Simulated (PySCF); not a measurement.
## Electronic structure of C3H9Al2Cl3Si in real space

Input file:

```
{"job": {"kind": "nmr", "xc": "PBE0", "basis": "pcSseg-1"}, "charge": 0, "multiplicity": 1}
C     -2.395766     1.155097    -0.175855
C     -2.160508     0.100625    -0.938630
C     -0.792174    -0.442757    -1.166420
Si    -0.453970    -1.873589     0.070501
Al     0.482798     1.088790    -1.083169
Cl     0.333583     2.924858    -1.931962
Cl     2.484420     0.202506    -1.733646
Al     3.230107     0.269523     0.296534
Cl     1.417840     1.271128     0.963676
H     -1.565413     1.684453     0.286579
H     -3.382663     1.529867     0.029323
H     -2.987774    -0.425808    -1.399756
H     -0.766803    -0.912157    -2.160323
H     -1.328383    -3.006253    -0.255568
H      0.953568    -2.282819    -0.054752
H     -0.747223    -1.416078     1.432746
H      3.276900    -1.144458     0.909949
H      4.392703     1.283390     0.369597
```

Run with:

```sh
OMP_NUM_THREADS=1 python probes_run.py task.json out
```

Geometry: GFN2-xTB.

Method: PBE0/pcSseg-1, SCF density, gas phase, non-relativistic (PySCF 2.14.0).

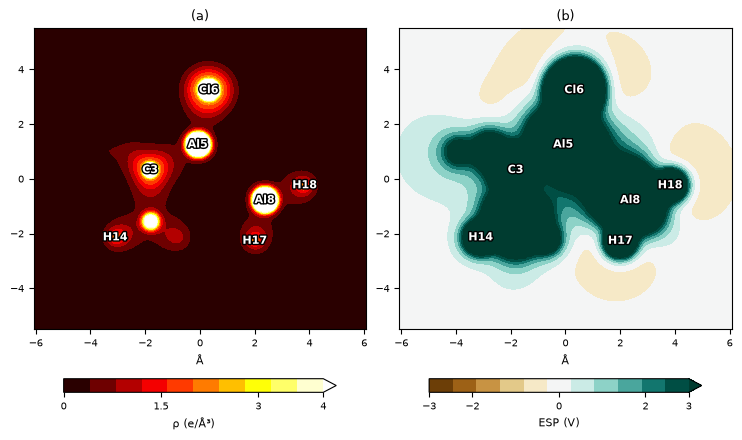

Figure 1. (a) total electron density; (b) electrostatic potential on the plane of atoms H17, Al8 and H18.

Q: Read the bonding off the picture.

A:
- Atoms in the plane: C, Al, Cl and H.
- C–Al (1.99 Å): ρ at the midpoint is about 0.68 e/Å³.
- Al–Cl (2.03 Å): ρ at the midpoint is about 0.84 e/Å³.
- In this plane, outside the dense part of the molecule, the potential is most negative (−0.5 V) near H18.

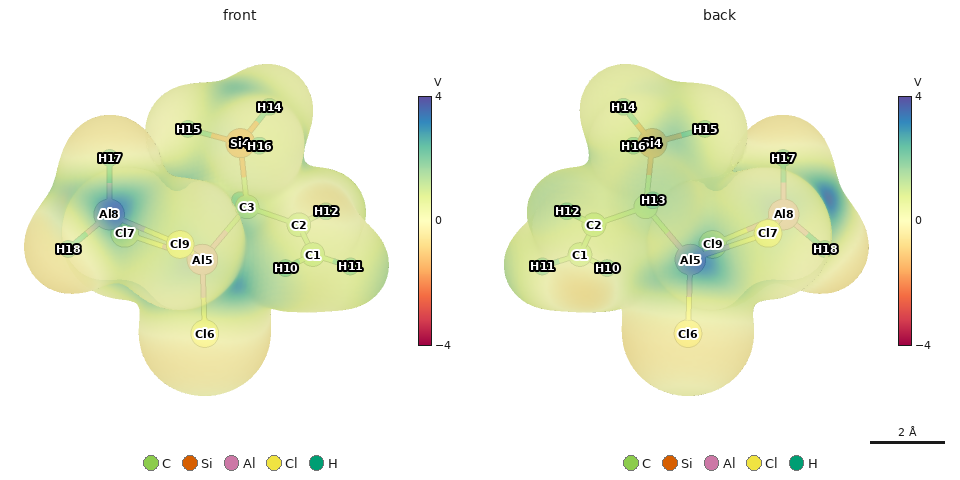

Figure 2. The molecular electrostatic potential painted on the density surface at 0.004 e/bohr³, seen from the front and from behind; the colour scale runs from red (negative) to blue (positive).

Q: Which sites attract a positive test charge, and which a negative one?

A: A positive charge is drawn to the negative regions and a negative charge to the positive ones. The most negative region (about −0.5 V) lies over C1, C2 and Cl6, the most positive (about +3.1 V) over Al5 and Al8.

Q: How polar is the molecule by this calculation?

A: Its dipole moment is 1.66 D.

Cost: the PBE0/pcSseg-1 NMR shielding run behind this (18 atoms in its input) took 86 s of wall time on one thread of Arm Neoverse V1, with a peak memory of 1.1 GiB. The host was shared, so the time is rough.
